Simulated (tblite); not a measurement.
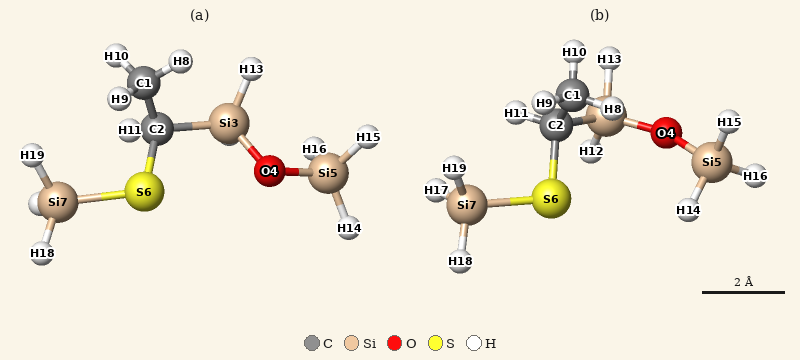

The structure of C₂H₁₂OSSi₃ before (left) and after (right) a relaxation, at one scale.

A ball-and-stick model, seen at a tilt.

Theory: tblite 0.8.0, GFN2-xTB geometry optimisation, gas phase. 

Summarise the run.

The energy falls by 1.272 eV in 192 geometry steps. The atom that moves furthest after the best rigid fit is H14 (2.14 Å). Largest moves by element: H 2.14 Å, O 1.57 Å, Si 1.16 Å, C 0.80 Å, S 0.73 Å. Some distances before and after: Si3–Si5 2.748 → 3.171 Å, Si3–O4 1.708 → 1.610 Å, O4–Si5 1.719 → 1.628 Å, C2–Si3 1.868 → 1.911 Å. Bond angles that change, for instance: Si3–O4–Si5 106.6° → 156.5°, S6–Si7–H18 111.2° → 104.2°, H17–Si7–H18 107.8° → 113.1°. Among other motions, groups turn about O4–Si5 by about 165°, Si3–O4 by about 145°, C2–Si3 by about 50°.

The GFN2-xTB geometry optimisation behind this (19 atoms in its input) took 1.6 s of wall time on one thread of Arm Neoverse V2, with a peak memory of 0.18 GiB. The host was shared with other jobs.
